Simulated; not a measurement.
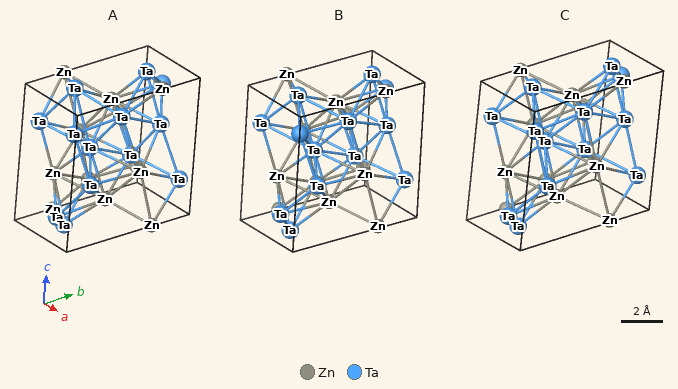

3 geometries from one relaxation of solid TaZn (a generated structure, set up in P1) (coarse preliminary run), in shuffled order. A ball-and-stick model of the cell of the calculation, seen slightly off an axis.

Case: elements placed on the hcp lattice at random.

All numbers below come from DFT PBE, scalar-relativistic, plane waves, PAW. (plane-wave cutoff 420 eV; k-point mesh 2 × 2 × 2; occupations gaussian; smearing width 0.1 eV; mesh shifted by (0.5, 0.5, 0.5); no spin polarisation; cell and atoms relaxed; force threshold 0.04 eV/Å; at most 50 steps)

### Put them in the order of the run, from the start to the converged end.

C, A, B. They are steps 0, 2, 14, at +62.5 meV per atom, +13.9 meV per atom relative to the last. After 10 accepted moves (14 points after the start) the energy has fallen by 62.5 meV per atom. Largest force component: 1.3 eV/Å at the start, 0.032 eV/Å at the end. The pressure goes from 1.00 to 0.04 GPa. The line search rejected the trial steps at points 4, 6, 12 of the run. At 1 point the geometry stayed and the basis and grid were re-selected for the new cell (energy shift of 0.2 meV per atom at most each time). A Ta atom moves most relative to the cell: 0.25 Å roughly along +c. By element the largest moves are Ta 0.25 Å, Zn 0.16 Å. The drawn cell changes as follows: a 6.818 → 7.062 Å (+3.6 %), b 6.818 → 6.556 Å (−3.9 %), c 7.650 → 7.527 Å (−1.6 %), α 76.1° → 81.6°, β 76.1° → 75.3°, γ 85.5° → 88.0°; the volume changes by −0.5 %. Among the contacts that change: Ta–Ta 2.803 → 3.280 Å, Ta–Zn 2.849 → 3.237 Å, Ta–Ta 2.783 → 3.158 Å, Ta–Ta 2.821 → 3.184 Å. The space group stays P1 (No. 1). Cost: 90 s on 4 threads of Intel(R) Xeon(R) 6975P-C (Granite Rapids), on a shared host, peak memory 1.3 GiB.

Limits of the set-up: the k-point mesh is coarse for a cell with partly filled bands.
